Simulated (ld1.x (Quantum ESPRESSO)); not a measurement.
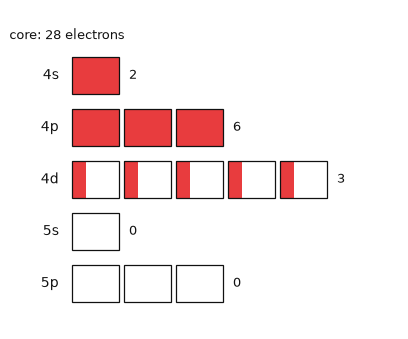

**Figure 1.** The valence shells of the reference configuration: a box for each of the 2l + 1 orbitals, shaded by the share of the shell that is filled, with the electron count at the right.

# Nb: pseudopotential generation

- system: niobium (Nb, Z = 41), core [Ar] 3d10, reference valence 4s2 4p6 4d3 5s0 5p0 (an ion of charge +2), valence charge 13.
- method: ultrasoft potential, PBEsol, scalar-relativistic, made with ld1.x (Quantum ESPRESSO) 7.5

## Key numbers

- outcome: generated, but the overlap operator is not positive, so unusable
- configuration tests: test run stopped at test 3 of 7 (negative rho)
- lowest eigenvalue of the overlap operator S in a Bessel basis (separate test): -0.074 (p channel); it is negative, so in a basis up to 400 Ry S is not positive definite
- density cutoff estimated by the generator: 157 Ry
- largest excitation error among the tests solved: +16 meV (all-electron minus pseudo) for 4s2 4p6 4d4 5s1 5p0
- range over which the phases arctan(r u′/u) at the test radius agree within 0.05 rad (a looser test near the poles than one of phase shifts): s: up to about 1.9 Ry; p: up to about 3.8 Ry; d: up to about 4.9 Ry
- hardware: 1 CPU thread, shared host
- wall time: 3.2 s

## Remarks

The p channel couldn't be tested for ghost states or cutoffs, since the overlap operator isn't positive definite there. Warnings of the program, in the generation or the tests: convergence not achieved.

## The input
```
 &input
   title='Nb', zed=41., rel=1, dft='PBESOL', iswitch=3,
   config='[Kr] 4d3 5s0 5p0',
   nld=3, rlderiv=3.05, eminld=-8.0, emaxld=5.0, deld=0.04
 /
 &inputp
   pseudotype=3, tm=.true., lloc=-1, rcloc=1.70,
   nlcc=.true., rcore=1.35,
   which_augfun='PSQ', rmatch_augfun_nc=.true.,
   file_pseudopw='Nb.UPF', file_wfcaegen='ae.wfc', file_wfcncgen='nc.wfc', file_beta='beta', file_chi='chi', file_wfcusgen='us.wfc'
 /
6
4S  1  0   2.00   0.00  1.50  1.65  0.0
5S  2  0   0.00   0.00  1.50  1.65  0.0
4P  2  1   6.00   0.00  1.75  1.90  0.0
5P  3  1   0.00   0.00  1.75  1.90  0.0
4D  3  2   3.00   0.00  2.30  2.80  0.0
4D  3  2   0.00   1.95  2.30  2.80  0.0
 &test
   configts(1)='4s2 4p6 4d3 5s0 5p0'
 /
```

## Input of the test run
```
 &input
   title='Nb', zed=41., rel=1, dft='PBESOL', iswitch=2,
   config='[Kr] 4d3 5s0 5p0'
 /
 &test
   file_pseudo='Nb.UPF', nconf=8,
   configts(1)='4s2 4p6 4d3 5s0 5p0',
   configts(2)='4s2 4p6 4d4 5s1 5p0',
   configts(3)='4s2 4p6 4d4 5s0 5p0',
   configts(4)='4s2 4p6 4d2 5s0 5p0',
   configts(5)='4s2 4p6 4d1 5s0 5p0',
   configts(6)='4s2 4p5 4d4 5s1 5p0',
   configts(7)='4s2 4p6 4d4.5 5s0.5 5p0',
   configts(8)='4s2 4p6 4d5 5s0 5p0'
 /
```

Launched with:
```bash
ld1.x < Nb.in > Nb.out
```

## Log
```
     Program LD1 v.7.5
     --------------------------- All-electron run ----------------------------

     Nb
     scalar relativistic calculation

     atomic number is 41.00
     dft =PBESOL   lsd =0 sic =0 latt =0  beta=0.20 tr2=1.0E-14
     Exchange-correlation= PBESOL
                           (   1   4  10   8   0   0   0)
     mesh =1227 r(mesh) = 100.62774 a.u. xmin = -7.00 dx = 0.01250
     1 Ry =  13.60569312 eV, c = 137.03599908

     n l     nl                  e(Ry)          e(Ha)          e(eV)
     1 0     1S 1( 2.00)     -1382.8179      -691.4090    -18814.1960
     2 0     2S 1( 2.00)      -194.5529       -97.2765     -2647.0274
     2 1     2P 1( 6.00)      -173.8946       -86.9473     -2365.9562
     3 0     3S 1( 2.00)       -33.5225       -16.7613      -456.0972
     3 1     3P 1( 6.00)       -26.7713       -13.3856      -364.2415
     4 0     4S 1( 2.00)        -5.5733        -2.7866       -75.8283
     4 1     4P 1( 6.00)        -3.8093        -1.9046       -51.8279
     3 2     3D 1(10.00)       -15.7265        -7.8633      -213.9702
     4 2     4D 1( 3.00)        -1.4023        -0.7011       -19.0790
     5 0     5S 1( 0.00)        -1.2358        -0.6179       -16.8140
     5 1     5P 1( 0.00)        -0.8866        -0.4433       -12.0626

     final scf error:  7.8E-15 reached in  23 iterations

     Etot =   -7633.477140 Ry,   -3816.738570 Ha, -103858.747435 eV

     Ekin =    7859.157589 Ry,    3929.578795 Ha,  106929.286362 eV
     Encl =  -18345.460897 Ry,   -9172.730449 Ha, -249602.711165 eV
     Eh   =    3084.974717 Ry,    1542.487358 Ha,   41973.219285 eV
     Exc  =    -232.148549 Ry,    -116.074275 Ha,   -3158.541917 eV

     normalization and overlap integrals

     s(1S/1S) =  1.000000  <r> =   0.0361  <r2> =    0.0018  r(max) =   0.0235
     s(2S/2S) =  1.000000  <r> =   0.1581  <r2> =    0.0295  r(max) =   0.1335
     s(2P/2P) =  1.000000  <r> =   0.1378  <r2> =    0.0232  r(max) =   0.1066
     s(3S/3S) =  1.000000  <r> =   0.4435  <r2> =    0.2255  r(max) =   0.3961
     s(3P/3P) =  1.000000  <r> =   0.4461  <r2> =    0.2317  r(max) =   0.3912
     s(4S/4S) =  1.000000  <r> =   1.1549  <r2> =    1.5119  r(max) =   1.0242
     s(4P/4P) =  1.000000  <r> =   1.2910  <r2> =    1.9091  r(max) =   1.1179
     s(3D/3D) =  1.000000  <r> =   0.4331  <r2> =    0.2262  r(max) =   0.3325
     s(4D/4D) =  1.000000  <r> =   1.8494  <r2> =    4.0746  r(max) =   1.4534
     s(5S/5S) =  1.000000  <r> =   3.0417  <r2> =   10.3954  r(max) =   2.7154
     s(5P/5P) =  1.000000  <r> =   3.6583  <r2> =   15.0584  r(max) =   3.2754

     ------------------------ End of All-electron run ------------------------

     --------------------- Generating US pseudopotential ---------------------

      Generating local potential from pseudized AE potential:
      Matching radius rcloc =   1.7000

      Local pseudo, rcloc= 1.710 Estimated cut-off energy=     8.12 Ry

      Computing core charge for nlcc:

       r > 1.37 : true rho core
       r < 1.37 : rho core = a sin(br)/r    a=   0.24  b=   2.11

      Integrated core pseudo-charge :   0.17
      Wfc-us  4S rcutus= 1.668  Estimated cut-off energy=    19.13 Ry
      Wfc-us  5S rcutus= 1.668  Estimated cut-off energy=    37.51 Ry
      Wfc-us  4P rcutus= 1.890  Estimated cut-off energy=    23.50 Ry
      Wfc-us  5P rcutus= 1.890  Estimated cut-off energy=    42.88 Ry
      Wfc-us  4D rcutus= 2.819  Estimated cut-off energy=    14.97 Ry
      Wfc-us  4D rcutus= 2.819  Estimated cut-off energy=    15.28 Ry

     Q pseudized with Bessel functions
     Expected ecutrho=     157.0948 due to l1=  0   l2=  2

     ------------------- End of pseudopotential generation -------------------

     --------------------------- All-electron run ----------------------------

     Nb
     scalar relativistic calculation

     atomic number is 41.00
     dft =PBESOL   lsd =0 sic =0 latt =0  beta=0.20 tr2=1.0E-14
     Exchange-correlation= PBESOL
                           (   1   4  10   8   0   0   0)
     mesh =1227 r(mesh) = 100.62774 a.u. xmin = -7.00 dx = 0.01250
     1 Ry =  13.60569312 eV, c = 137.03599908

     n l     nl                  e(Ry)          e(Ha)          e(eV)
     1 0     1S 1( 2.00)     -1382.8179      -691.4090    -18814.1960
     2 0     2S 1( 2.00)      -194.5529       -97.2765     -2647.0274
     2 1     2P 1( 6.00)      -173.8946       -86.9473     -2365.9562
     3 0     3S 1( 2.00)       -33.5225       -16.7613      -456.0972
     3 1     3P 1( 6.00)       -26.7713       -13.3856      -364.2415
     4 0     4S 1( 2.00)        -5.5733        -2.7866       -75.8283
     4 1     4P 1( 6.00)        -3.8093        -1.9046       -51.8279
     3 2     3D 1(10.00)       -15.7265        -7.8633      -213.9702
     4 2     4D 1( 3.00)        -1.4023        -0.7011       -19.0790
     5 0     5S 1( 0.00)        -1.2358        -0.6179       -16.8140
     5 1     5P 1( 0.00)        -0.8866        -0.4433       -12.0626

     final scf error:  7.8E-15 reached in  23 iterations

     Etot =   -7633.477140 Ry,   -3816.738570 Ha, -103858.747435 eV

     Ekin =    7859.157589 Ry,    3929.578795 Ha,  106929.286362 eV
     Encl =  -18345.460897 Ry,   -9172.730449 Ha, -249602.711165 eV
     Eh   =    3084.974717 Ry,    1542.487358 Ha,   41973.219285 eV
     Exc  =    -232.148549 Ry,    -116.074275 Ha,   -3158.541917 eV

     normalization and overlap integrals

     s(1S/1S) =  1.000000  <r> =   0.0361  <r2> =    0.0018  r(max) =   0.0235
     s(2S/2S) =  1.000000  <r> =   0.1581  <r2> =    0.0295  r(max) =   0.1335
     s(2P/2P) =  1.000000  <r> =   0.1378  <r2> =    0.0232  r(max) =   0.1066
     s(3S/3S) =  1.000000  <r> =   0.4435  <r2> =    0.2255  r(max) =   0.3961
     s(3P/3P) =  1.000000  <r> =   0.4461  <r2> =    0.2317  r(max) =   0.3912
     s(4S/4S) =  1.000000  <r> =   1.1549  <r2> =    1.5119  r(max) =   1.0242
     s(4P/4P) =  1.000000  <r> =   1.2910  <r2> =    1.9091  r(max) =   1.1179
     s(3D/3D) =  1.000000  <r> =   0.4331  <r2> =    0.2262  r(max) =   0.3325
     s(4D/4D) =  1.000000  <r> =   1.8494  <r2> =    4.0746  r(max) =   1.4534
     s(5S/5S) =  1.000000  <r> =   3.0417  <r2> =   10.3954  r(max) =   2.7154
     s(5P/5P) =  1.000000  <r> =   3.6583  <r2> =   15.0584  r(max) =   3.2754

     ------------------------ End of All-electron run ------------------------

     Computing logarithmic derivative in   3.05781
     Message from routine run_pseudo:
     Warning: convergence not achieved
     Computing logarithmic derivative in   3.05781
     Computing the partial wave expansion
     R is outside the sphere for l=    0 j= 0.00
     R is outside the sphere for l=    0 j= 0.00
     R is outside the sphere for l=    1 j= 0.00
     R is outside the sphere for l=    1 j= 0.00
     R is outside the sphere for l=    2 j= 0.00
     R is outside the sphere for l=    2 j= 0.00

     ---------------------- Testing the pseudopotential ----------------------

     Nb
     scalar relativistic calculation

     atomic number is 41.00   valence charge is 13.00
     dft =PBESOL   lsd =0 sic =0 latt =0  beta=0.20 tr2=1.0E-14
     mesh =1227 r(mesh) = 100.62774 xmin = -7.00 dx = 0.01250

     n l     nl             e AE (Ry)        e PS (Ry)    De AE-PS (Ry)
     1 0     4S   1( 2.00)       -5.57327       -5.57327       -0.00000
     2 1     4P   1( 6.00)       -3.80928       -3.80928        0.00000
     3 2     4D   1( 3.00)       -1.40228       -1.40228        0.00000
     2 0     5S   1( 0.00)       -1.23580       -1.23580       -0.00001
     3 1     5P   1( 0.00)       -0.88659       -0.88658       -0.00001

     eps = 5.9E-11  iter =201

     Etot =   -7633.477140 Ry,   -3816.738570 Ha, -103858.747435 eV
     Etotps =  -112.643194 Ry,     -56.321597 Ha,   -1532.588733 eV

     Ekin =      32.376424 Ry,      16.188212 Ha,     440.503685 eV
     Encl =    -218.675222 Ry,    -109.337611 Ha,   -2975.227970 eV
     Ehrt =      77.953201 Ry,      38.976600 Ha,    1060.607326 eV
     Ecxc =     -12.527647 Ry,      -6.263824 Ha,    -170.447323 eV
     (Ecc =      -0.084273 Ry,      -0.042137 Ha,      -1.146594 eV)
     Epseu=       8.230051 Ry,       4.115025 Ha,     111.975548 eV

     ---------------------- End of pseudopotential test ----------------------
```

## Output of the test run (extracts)
```
     ---------------------- Testing the pseudopotential ----------------------

     Nb
     scalar relativistic calculation

     atomic number is 41.00   valence charge is 13.00
     dft =PBESOL   lsd =0 sic =0 latt =0  beta=0.20 tr2=1.0E-14
     mesh =1227 r(mesh) = 100.62774 xmin = -7.00 dx = 0.01250

     n l     nl             e AE (Ry)        e PS (Ry)    De AE-PS (Ry)
     1 0     4S   1( 2.00)       -5.57327       -5.57327       -0.00000
     2 1     4P   1( 6.00)       -3.80928       -3.80928        0.00000
     3 2     4D   1( 3.00)       -1.40228       -1.40228        0.00000
     2 0     5S   1( 0.00)       -1.23580       -1.23580       -0.00001
     3 1     5P   1( 0.00)       -0.88659       -0.88658       -0.00001

     eps = 4.5E-11  iter =201

     Etot =   -7633.477140 Ry,   -3816.738570 Ha, -103858.747435 eV
     Etotps =  -112.643194 Ry,     -56.321597 Ha,   -1532.588733 eV

     Ekin =      32.376424 Ry,      16.188212 Ha,     440.503684 eV
     Encl =    -218.675222 Ry,    -109.337611 Ha,   -2975.227970 eV
     Ehrt =      77.953201 Ry,      38.976600 Ha,    1060.607326 eV
     Ecxc =     -12.527647 Ry,      -6.263824 Ha,    -170.447323 eV
     (Ecc =      -0.084273 Ry,      -0.042137 Ha,      -1.146594 eV)
     Epseu=       8.230051 Ry,       4.115026 Ha,     111.975549 eV

     ---------------------- End of pseudopotential test ----------------------

     ---------------------- Testing the pseudopotential ----------------------

     Nb
     scalar relativistic calculation

     atomic number is 41.00   valence charge is 13.00
     dft =PBESOL   lsd =0 sic =0 latt =0  beta=0.20 tr2=1.0E-14
     mesh =1227 r(mesh) = 100.62774 xmin = -7.00 dx = 0.01250

     n l     nl             e AE (Ry)        e PS (Ry)    De AE-PS (Ry)
     1 0     4S   1( 2.00)       -4.28870       -4.28966        0.00096
     2 1     4P   1( 6.00)       -2.53511       -2.53673        0.00162
     3 2     4D   1( 4.00)       -0.22458       -0.22589        0.00131
     2 0     5S   1( 1.00)       -0.29496       -0.29476       -0.00020
     3 1     5P   1( 0.00)       -0.07976       -0.07918       -0.00058

     eps = 6.9E-11  iter =201

     Etot =   -7634.997112 Ry,   -3817.498556 Ha, -103879.427706 eV
     Etotps =  -114.164368 Ry,     -57.082184 Ha,   -1553.285361 eV
     dEtot_ae =      -1.519972 Ry
     dEtot_ps =      -1.521174 Ry,   Delta E=       0.001202 Ry

     Ekin =      33.468386 Ry,      16.734193 Ha,     455.360585 eV
     Encl =    -235.529018 Ry,    -117.764509 Ha,   -3204.535543 eV
     Ehrt =      92.968553 Ry,      46.484277 Ha,    1264.901607 eV
     Ecxc =     -13.405920 Ry,      -6.702960 Ha,    -182.396828 eV
     (Ecc =      -0.084273 Ry,      -0.042137 Ha,      -1.146594 eV)
     Epseu=       8.333630 Ry,       4.166815 Ha,     113.384818 eV

     ---------------------- End of pseudopotential test ----------------------

     ---------------------- Testing the pseudopotential ----------------------

     Nb
     scalar relativistic calculation

     atomic number is 41.00   valence charge is 13.00
     dft =PBESOL   lsd =0 sic =0 latt =0  beta=0.20 tr2=1.0E-14
     mesh =1227 r(mesh) = 100.62774 xmin = -7.00 dx = 0.01250

     n l     nl             e AE (Ry)        e PS (Ry)    De AE-PS (Ry)
     1 0     4S   1( 2.00)       -4.75904       -4.75941        0.00037
     2 1     4P   1( 6.00)       -3.00825       -3.00959        0.00134
     3 2     4D   1( 4.00)       -0.68389       -0.68573        0.00184
     2 0     5S   1( 0.00)       -0.69013       -0.69020        0.00007
     3 1     5P   1( 0.00)       -0.41601       -0.41518       -0.00083

     eps = 1.5E-11  iter =201

     Etot =   -7634.508194 Ry,   -3817.254097 Ha, -103872.775634 eV
     Etotps =  -113.675427 Ry,     -56.837714 Ha,   -1546.632977 eV
     dEtot_ae =      -1.031054 Ry
     dEtot_ps =      -1.032233 Ry,   Delta E=       0.001179 Ry

     Ekin =      32.656484 Ry,      16.328242 Ha,     444.314104 eV
     Encl =    -229.519922 Ry,    -114.759961 Ha,   -3122.777624 eV
     Ehrt =      87.076651 Ry,      43.538326 Ha,    1184.738195 eV
     Ecxc =     -13.162834 Ry,      -6.581417 Ha,    -179.089478 eV
     (Ecc =      -0.084273 Ry,      -0.042137 Ha,      -1.146594 eV)
     Epseu=       9.274193 Ry,       4.637097 Ha,     126.181827 eV

     ---------------------- End of pseudopotential test ----------------------
```

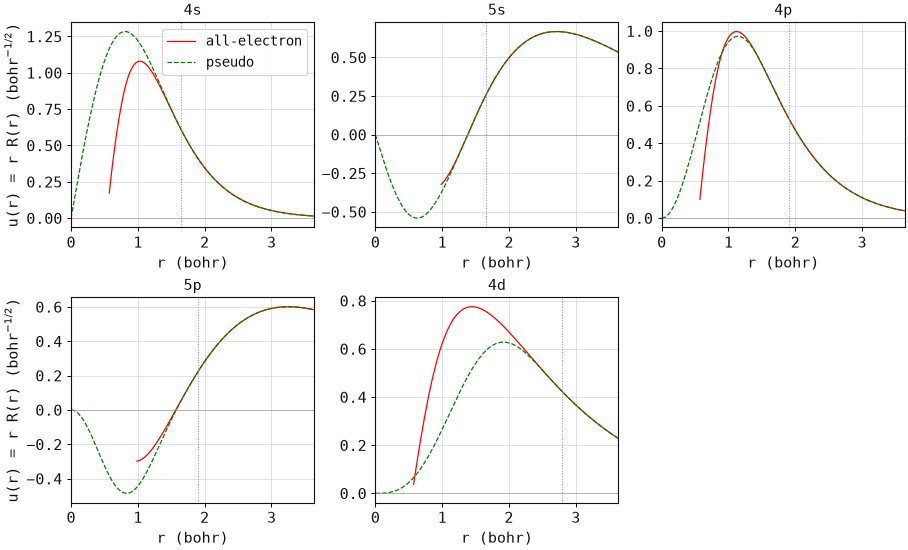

**Figure 2.** Partial waves u(r) = r R(r), all-electron (solid) and pseudo (dashed). Dotted lines mark the matching radii. The innermost oscillations of some all-electron curves aren't drawn. Pseudo-waves: 4s has no node; 5s has a node at about 1.4 bohr; 4p has no node; 5p has a node at about 1.6 bohr; 4d has no node. A node in 5s and 5p is allowed, since a lower shell of the same l is also in the valence. The p channel couldn't be tested for ghost states or cutoffs, since the overlap operator isn't positive definite there.

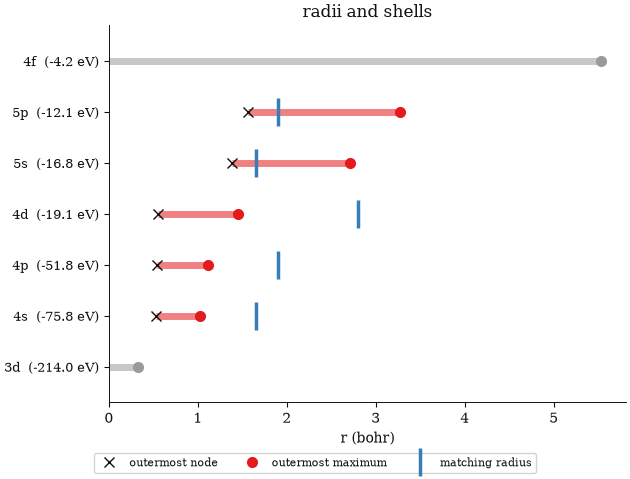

**Figure 3.** Outer shells of the all-electron reference atom: each bar runs from the outermost node (or the nucleus) to the outermost maximum of u(r); the tick is the radius chosen for the pseudo-wave. Shells without a tick have no pseudo-wave of their own. Levels, nodes and maxima are from ld1.x, scalar-relativistic.

- Radii against the shells: 4s: 1.65 bohr, outside the maximum; 4p: 1.90 bohr, outside the maximum; 4d: 2.80 bohr, outside the maximum; 5s: 1.65 bohr, between node and maximum; 5p: 1.90 bohr, between node and maximum.

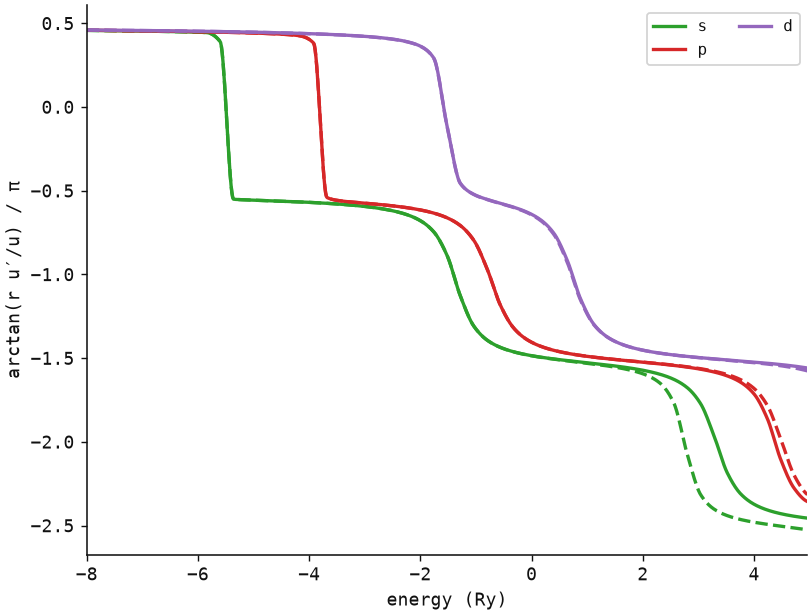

**Figure 4.** Unwrapped phase arctan(r u′/u) in units of π against energy, all-electron (solid) and pseudo (dashed); the pseudo phase is matched to the all-electron one at the reference energy. Here u = r R(r). A near-vertical step is a level narrower than the spacing of the points behind the curves.

- Range over which the phases agree within 0.05 rad: s: up to about 1.9 Ry; p: up to about 3.8 Ry; d: up to about 4.9 Ry.
- First channel to depart above its reference energy: the s channel: its phase error passes 0.05 rad 3.1 Ry above its reference energy, against 4.6 Ry for p. The potential isn't sound: its overlap operator has a negative eigenvalue, -0.074.
